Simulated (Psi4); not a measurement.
# CH6GaN (SMILES [CH3][GaH][NH2]) at CCSD/6-31G(d) (spherical functions)

What is the vertical ionisation energy of CH6GaN at CCSD/6-31G* (spherical functions)? 

Program for the calculation: Psi4 1.11.

4 further runs of the same task are left out: 2 that didn't finish, 2 set aside as unsound or not needed.

## 1. The system as given

CH6GaN: 9 atoms, total charge 0, spin state singlet. As SMILES, `[CH3][GaH][NH2]`. Geometry: relaxed at PBE0-D4/def2-TZVP.

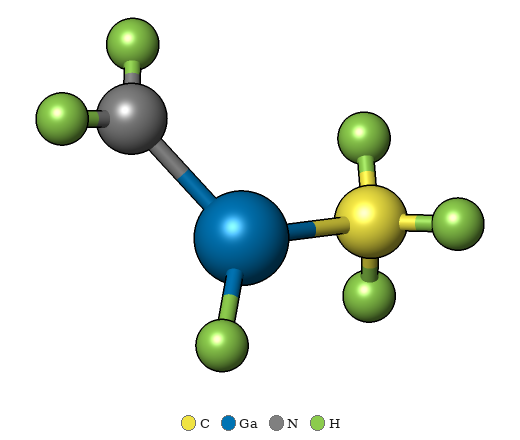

Viewed from a chosen angle; carbon yellow, gallium blue, nitrogen grey, hydrogen green.

## 2. The energy at CCSD/6-31G(d) (spherical functions)

ch6gan.xyz reads:

```xyz
9
CH6GaN
C     -0.279100     0.944700    -1.124800
Ga     0.513400    -0.531900    -0.104400
N     -0.068200    -0.807600     1.596800
H     -0.756000     0.568300    -2.033100
H      0.493400     1.652200    -1.435600
H     -1.026300     1.483500    -0.540100
H      1.617900    -1.521300    -0.608700
H      0.276500    -1.536600     2.197700
H     -0.771600    -0.251300     2.052200
```

ch6gan_ase.py reads:

```python
import numpy as np
from ase.calculators.psi4 import Psi4
from ase.io import read

atoms = read('ch6gan.xyz')
calc = Psi4(atoms=atoms, method='ccsd', basis='6-31G*', memory='2200MB', num_threads=1, charge=0, multiplicity=1, label='calc')
calc.psi4.set_options({'puream': True, 'e_convergence': 1e-09, 'd_convergence': 1e-08, 'scf_type': 'pk', 'num_frozen_docc': 11})
atoms.calc = calc

print(f'energy: {atoms.get_potential_energy():.6f} eV')
```

On the command line:

```bash
$ python ch6gan_ase.py
```

calc.dat:

```text
=> Loading Basis Set <=

    Name: 6-31G*
    Role: ORBITAL
    Keyword: BASIS

         ---------------------------------------------------------
                                   SCF
                              RHF Reference
                        1 Threads,   2098 MiB Core
         ---------------------------------------------------------

  ==> Geometry <==

    Molecular point group: c1
    Full point group: C1

    Geometry (in Angstrom), charge = 0, multiplicity = 1:

       Center              X                  Y                   Z               Mass
    ------------   -----------------  -----------------  -----------------  -----------------
         C           -0.585260901790     1.303560027710    -1.137636786754    12.000000000000
         GA           0.207239098210    -0.173039972290    -0.117236786754    68.925573500000
         N           -0.374360901790    -0.448739972290     1.583963213246    14.003074004430
         H           -1.062160901790     0.927160027710    -2.045936786754     1.007825032230
         H            0.187239098210     2.011060027710    -1.448436786754     1.007825032230
         H           -1.332460901790     1.842360027710    -0.552936786754     1.007825032230
         H            1.311739098210    -1.162439972290    -0.621536786754     1.007825032230
         H           -0.029660901790    -1.177739972290     2.184863213246     1.007825032230
         H           -1.077760901790     0.107560027710     2.039363213246     1.007825032230

  Running in c1 symmetry.

  Rotational constants: A =      0.57701  B =      0.18465  C =      0.14360 [cm^-1]
  Rotational constants: A =  17298.20868  B =   5535.57802  C =   4304.93918 [MHz]
  Nuclear repulsion =  188.630644528012226

  Charge       = 0
  Multiplicity = 1
  Electrons    = 50
  Nalpha       = 25
  Nbeta        = 25

  ==> Algorithm <==

  SCF Algorithm Type is PK.
  DIIS enabled.
  MOM disabled.
  Fractional occupation disabled.
  Guess Type is SAD.
  Energy threshold   = 1.00e-09
  Density threshold  = 1.00e-08
  Integral threshold = 1.00e-12

  ==> Primary Basis <==

  Basis Set: 6-31G*
    Blend: 6-31G*
    Number of shells: 36
    Number of basis functions: 72
    Number of Cartesian functions: 77
    Spherical Harmonics?: true
    Max angular momentum: 2

  ==> Integral Setup <==

  Using in-core PK algorithm.
   Calculation information:
      Number of atoms:                   9
      Number of AO shells:              36
      Number of primitives:             97
      Number of atomic orbitals:        77
      Number of basis functions:        72

      Integral cutoff                 1.00e-12
      Number of threads:                 1

  Performing in-core PK
  Using 6909012 doubles for integral storage.
  We computed 209235 shell quartets total.
  Whereas there are 222111 unique shell quartets.

  ==> DiskJK: Disk-Based J/K Matrices <==

    J tasked:                  Yes
    K tasked:                  Yes
    wK tasked:                  No
    Memory [MiB]:             1573
    Schwarz Cutoff:          1E-12

  Minimum eigenvalue in the overlap matrix is 1.5386597719E-02.
  Reciprocal condition number of the overlap matrix is 3.1866473270E-03.
    Using symmetric orthogonalization.

  ==> Pre-Iterations <==

  SCF Guess: Superposition of Atomic Densities via on-the-fly atomic UHF (no occupation information).

   -------------------------
    Irrep   Nso     Nmo
   -------------------------
     A         72      72
   -------------------------
    Total      72      72
   -------------------------

  ==> Iterations <==

                        Total Energy        Delta E     RMS |[F,P]|

   @RHF iter SAD: -2014.09666552604131   -2.01410e+03   0.00000e+00
   @RHF iter   1: -2017.21538243875079   -3.11872e+00   3.63241e-02 DIIS/ADIIS
   @RHF iter   2: -2017.44078249255472   -2.25400e-01   3.87096e-02 DIIS/ADIIS
   @RHF iter   3: -2018.76807521431238   -1.32729e+00   2.37460e-03 DIIS/ADIIS
   @RHF iter   4: -2018.77649231615646   -8.41710e-03   2.93785e-04 DIIS/ADIIS
   @RHF iter   5: -2018.77681707353190   -3.24757e-04   8.34559e-05 DIIS
   @RHF iter   6: -2018.77685540272296   -3.83292e-05   2.61789e-05 DIIS
   @RHF iter   7: -2018.77685984235040   -4.43963e-06   7.88572e-06 DIIS
   @RHF iter   8: -2018.77686048853093   -6.46181e-07   2.52802e-06 DIIS
   @RHF iter   9: -2018.77686052947615   -4.09452e-08   9.10838e-07 DIIS
   @RHF iter  10: -2018.77686053422849   -4.75234e-09   1.89178e-07 DIIS
   @RHF iter  11: -2018.77686053453340   -3.04908e-10   3.42399e-08 DIIS
   @RHF iter  12: -2018.77686053453999   -6.59384e-12   6.98757e-09 DIIS
  Energy and wave function converged.

  ==> Post-Iterations <==

    Orbital Energies [Eh]
    ---------------------

    Doubly Occupied:

       1A   -378.810244     2A    -48.188032     3A    -42.519991
       4A    -42.516707     5A    -42.516213     6A    -15.520086
       7A    -11.196436     8A     -6.399046     9A     -4.494082
      10A     -4.488542    11A     -4.487620    12A     -1.192760
      13A     -1.181119    14A     -1.181031    15A     -1.178562
      16A     -1.176615    17A     -1.079794    18A     -0.916283
      19A     -0.629963    20A     -0.594277    21A     -0.544195
      22A     -0.540012    23A     -0.457015    24A     -0.400342
      25A     -0.380164

    Virtual:

      26A      0.088600    27A      0.131610    28A      0.134397
      29A      0.165049    30A      0.251956    31A      0.285021
      32A      0.302949    33A      0.315930    34A      0.330228
      35A      0.351303    36A      0.372806    37A      0.453017
      38A      0.478756    39A      0.603833    40A      0.668612
      41A      0.679065    42A      0.724668    43A      0.846445
      44A      0.881863    45A      0.899618    46A      0.989253
      47A      1.051118    48A      1.136419    49A      1.168747
      50A      1.184985    51A      1.222492    52A      1.259700
      53A      1.282338    54A      1.327579    55A      1.451738
      56A      1.475801    57A      1.504762    58A      1.994349
      59A      2.061707    60A      2.131180    61A      2.170561
      62A      2.380520    63A      2.490665    64A      2.533760
      65A      2.609233    66A      2.632173    67A      2.768816
      68A      3.325725    69A      3.365487    70A      3.402382
      71A      3.502520    72A      3.585700

    Final Occupation by Irrep:
              A
    DOCC [    25 ]
    NA   [    25 ]
    NB   [    25 ]

  @RHF Final Energy: -2018.77686053453999

   => Energetics <=

    Nuclear Repulsion Energy =            188.6306445280122261
    One-Electron Energy =               -3189.6367458570503004
    Two-Electron Energy =                 982.2292407944978549
    Total Energy =                      -2018.7768605345399919

Computation Completed

Properties will be evaluated at   0.000000,   0.000000,   0.000000 [a0]

Properties computed using the SCF density matrix

 Multipole Moments:

 ------------------------------------------------------------------------------------
     Multipole            Electronic (a.u.)      Nuclear  (a.u.)        Total (a.u.)
 ------------------------------------------------------------------------------------

 L = 1.  Multiply by 2.5417464519 to convert [e a0] to [Debye]
 Dipole X            :          3.0549150           -3.2328397           -0.1779247
 Dipole Y            :         -3.4070581            3.5222631            0.1152050
 Dipole Z            :         -0.1835671            0.3457455            0.1621785
 Magnitude           :                                                    0.2668918

 ------------------------------------------------------------------------------------

	total time  =          2 seconds =       0.03 minutes
 MINTS: Wrapper to libmints.

   Calculation information:
      Number of threads:                 1
      Number of atoms:                   9
      Number of AO shells:              36
      Number of SO shells:              36
      Number of primitives:             97
      Number of atomic orbitals:        77
      Number of basis functions:        72

      Number of irreps:                  1
      Integral cutoff                 1.00e-12
      Number of functions per irrep: [  72 ]

 OEINTS: Overlap, kinetic, potential, dipole, and quadrupole integrals
         stored in file 35.

      Computing two-electron integrals...done
      Computed 3206377 non-zero two-electron integrals.
        Stored in file 33.

	Wfn Parameters:
	--------------------
	Wavefunction         = CCSD
	Number of irreps     = 1
	Number of MOs        = 72
	Number of active MOs = 61
	AO-Basis             = NONE
	Semicanonical        = false
	Reference            = RHF
	Print Level          = 1

	IRREP	# MOs	# FZDC	# DOCC	# SOCC	# VIRT	# FZVR
	-----	-----	------	------	------	------	------
	 A	   72	    11	    14	    0	    47	    0
	Transforming integrals...
	IWL integrals will be deleted.
	(OO|OO)...
	Presorting SO-basis two-electron integrals.
	Sorting File: SO Ints (nn|nn) nbuckets = 1
	Constructing frozen core operators
	Starting first half-transformation.
	Sorting half-transformed integrals.
	First half integral transformation complete.
	Starting second half-transformation.
	Two-electron integral transformation complete.
	(OO|OV)...
	Starting second half-transformation.
	Two-electron integral transformation complete.
	(OO|VV)...
	Starting second half-transformation.
	Two-electron integral transformation complete.
	(OV|OO)...
	Starting first half-transformation.
	Sorting half-transformed integrals.
	First half integral transformation complete.
	Starting second half-transformation.
	Two-electron integral transformation complete.
	(OV|OV)...
	Starting second half-transformation.
	Two-electron integral transformation complete.
	(OV|VV)...
	Starting second half-transformation.
	Two-electron integral transformation complete.
	(VV|OO)...
	Starting first half-transformation.
	Sorting half-transformed integrals.
	First half integral transformation complete.
	Starting second half-transformation.
	Two-electron integral transformation complete.
	(VV|OV)...
	Starting second half-transformation.
	Two-electron integral transformation complete.
	(VV|VV)...
	Starting second half-transformation.
	Two-electron integral transformation complete.
	Frozen core energy     =  -2037.63313834671089

	Size of irrep 0 of <ab|cd> integrals:      4.880 (MW) /     39.037 (MB)
	Total:                                     4.880 (MW) /     39.037 (MB)

	Size of irrep 0 of <ia|bc> integrals:      1.454 (MW) /     11.628 (MB)
	Total:                                     1.454 (MW) /     11.628 (MB)

	Size of irrep 0 of tijab amplitudes:       0.433 (MW) /      3.464 (MB)
	Total:                                     0.433 (MW) /      3.464 (MB)

	Nuclear Rep. energy          =    188.63064452801223
	SCF energy                   =  -2018.77686053453999
	One-electron energy          =   -316.64446904608269
	Two-electron energy          =    146.87010233024213
	Reference energy             =  -2018.77686053453931

	total time  =          4 seconds =       0.07 minutes
            **************************
            *                        *
            *        CCENERGY        *
            *                        *
            **************************

    Nuclear Rep. energy (wfn)     =  188.630644528012226
    SCF energy          (wfn)     = -2018.776860534539992
    Reference energy    (file100) = -2018.776860534539310

    Input parameters:
    -----------------
    Wave function   =     CCSD
    Reference wfn   =     RHF
    Brueckner       =     No
    Memory (Mbytes) =     2200.0
    Maxiter         =     50
    R_Convergence   =     1.0e-07
    E_Convergence   =     1.0e-09
    Restart         =     Yes
    DIIS            =     Yes
    AO Basis        =     NONE
    ABCD            =     NEW
    Cache Level     =     2
    Cache Type      =     LOW
    Print Level     =     1
    Num. of threads =     1
    # Amps to Print =     10
    Print MP2 Amps? =     No
    Analyze T2 Amps =     No
    Print Pair Ener =     No
    Local CC        =     No
    SCS-MP2         =     False
    SCSN-MP2        =     False
    SCS-CCSD        =     False

MP2 correlation energy -0.5396000837920572
                Solving CC Amplitude Equations
                ------------------------------
  Iter             Energy              RMS        T1Diag      D1Diag    New D1Diag    D2Diag
  ----     ---------------------    ---------   ----------  ----------  ----------   --------
     0        -0.539600083792057    0.000e+00    0.000000    0.000000    0.000000    0.121478
     1        -0.533887885790341    7.758e-02    0.010257    0.030563    0.030563    0.130986
     2        -0.552025166414331    2.740e-02    0.010541    0.034382    0.034382    0.136683
     3        -0.555425726521598    1.340e-02    0.012787    0.044607    0.044607    0.140059
     4        -0.555243053324703    3.915e-03    0.013446    0.048661    0.048661    0.140545
     5        -0.555352262711598    1.741e-03    0.013781    0.051130    0.051130    0.140667
     6        -0.555328472499441    5.814e-04    0.013879    0.051910    0.051910    0.140634
     7        -0.555319195715852    1.924e-04    0.013905    0.052156    0.052156    0.140608
     8        -0.555318402724575    5.017e-05    0.013908    0.052191    0.052191    0.140601
     9        -0.555318986893136    1.408e-05    0.013909    0.052201    0.052201    0.140600
    10        -0.555318269783737    4.281e-06    0.013909    0.052201    0.052201    0.140599
    11        -0.555318411119550    1.575e-06    0.013909    0.052201    0.052201    0.140599
    12        -0.555318384164251    4.841e-07    0.013909    0.052201    0.052201    0.140599
    13        -0.555318414800913    1.608e-07    0.013909    0.052201    0.052201    0.140599
    14        -0.555318420472931    4.672e-08    0.013909    0.052201    0.052201    0.140599
    15        -0.555318422269902    1.344e-08    0.013909    0.052201    0.052201    0.140599
    16        -0.555318422569277    5.226e-09    0.013909    0.052201    0.052201    0.140599
    17        -0.555318422412052    1.754e-09    0.013909    0.052201    0.052201    0.140599

    Iterations converged.

    Largest TIA Amplitudes:
             13   0         0.0471921905
             13   4        -0.0154488846
              8   1         0.0136920915
              1  14        -0.0131419817
              3  13        -0.0125550073
              8   5        -0.0119793387
             11   5         0.0104937143
             10   0        -0.0100863772
             12  20         0.0084012948
             10  24         0.0083603252

    Largest TIjAb Amplitudes:
     13  13  21  21        -0.0413298651
     12  12   5   5        -0.0403703102
     13  13   0   0        -0.0394662513
     11  11   5   5        -0.0314739699
     10  10   9   9        -0.0289636897
     10  10  24  24        -0.0274161419
      9   9   6   6        -0.0262123131
     13  13   0  21        -0.0253951967
     13  13  21   0        -0.0253951967
      9   9  23  23        -0.0240613381

    SCF energy       (wfn)                    = -2018.776860534539992
    Reference energy (file100)                = -2018.776860534539310

    Opposite-spin MP2 correlation energy      =   -0.389173021621744
    Same-spin MP2 correlation energy          =   -0.150427062170313
    Singles MP2 correlation energy            =   -0.000000000000000
    MP2 correlation energy                    =   -0.539600083792057
      * MP2 total energy                      = -2019.316460618331348

    Opposite-spin CCSD correlation energy     =   -0.422212793489199
    Same-spin CCSD correlation energy         =   -0.133105628922853
    Singles CCSD correlation energy           =    0.000000000000000
    CCSD correlation energy                   =   -0.555318422412052
      * CCSD total energy                     = -2019.332178956951338
```

Standard output:

```text
energy: -54948.827433 eV
```

Wall time 25 s (1 thread of AMD EPYC 7R43 (Zen 3), shared host); peak memory 0.34 GiB.

[end of part 1 of 2]
